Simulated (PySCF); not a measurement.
**Run report: C$_{7}$H$_{6}$, single-point calculation**

The run: single-point calculation of C$_{7}$H$_{6}$, SMILES C#CC1(C#C)CC1. Method and program: PBE/6-31G*, RKS (PySCF 2.14.0).

The geometry comes from this level: GFN2-xTB.

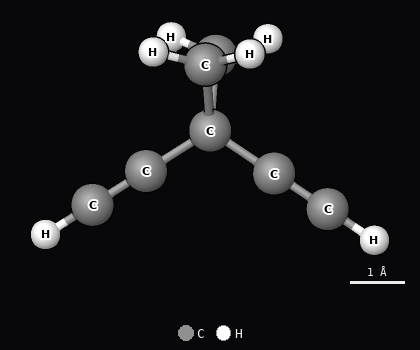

The structure (ball-and-stick view, seen on its broad side).

Input file (run.py)
```python
from pyscf import gto, dft

mol = gto.M(
    atom='''
C     -2.326820    -4.248085     1.331350
C     -1.306519    -2.319752     0.727601
C     -0.083148    -0.006765     0.021807
C     -1.689056     2.173185     0.148703
C     -3.022485     3.998887     0.252089
C      1.921511    -0.096452    -2.021950
C      2.691121     0.312769     0.659647
H     -3.220244    -5.939485     1.848228
H     -4.189542     5.597350     0.345385
H      2.009138     1.482226    -3.312501
H      2.302027    -1.909134    -2.878317
H      3.601950    -1.218250     1.655117
H      3.312047     2.173525     1.222842
''',
    verbose=3,
    charge=0,
    basis='6-31g*',
    unit='bohr',
    max_memory=1860,
)

calc0 = dft.RKS(mol)
calc0.xc = 'pbe'
calc0.conv_tol = 1e-10
calc0.grids.level = 5
calc0.kernel()
if not calc0.converged:
    calc0 = calc0.newton().run(calc0.mo_coeff, calc0.mo_occ)

energy = calc0.e_tot
print('Final energy', energy)
```

Run on 1 thread of Intel Xeon @ 2.70GHz, 189 GiB of memory available, shared host.

Launched with:
```bash
OMP_NUM_THREADS=1 python run.py
```

The program's output
```
converged SCF energy = -269.800930034443
Final energy -269.80093003444296
```

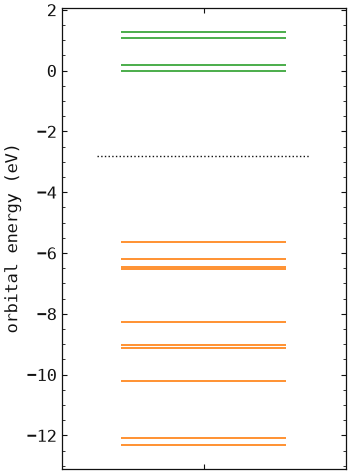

Orbital energies near the frontier; the dotted line parts filled from empty levels, and levels within 0.02 eV of each other stand side by side. Highest filled −5.63 eV, lowest empty 0.00 eV, 5.63 eV apart.

Results in brief

```json
{"quantity": "outcome", "value": "converged"}
{"quantity": "total energy", "value": "−269.800930 hartree"}
{"quantity": "basis functions", "value": "110"}
{"quantity": "HOMO", "value": "−5.63 eV"}
{"quantity": "LUMO", "value": "0.00 eV"}
{"quantity": "dipole moment", "value": "1.05 D"}
{"quantity": "wall time", "value": "41 s"}
{"quantity": "peak memory", "value": "0.6 GiB"}
```
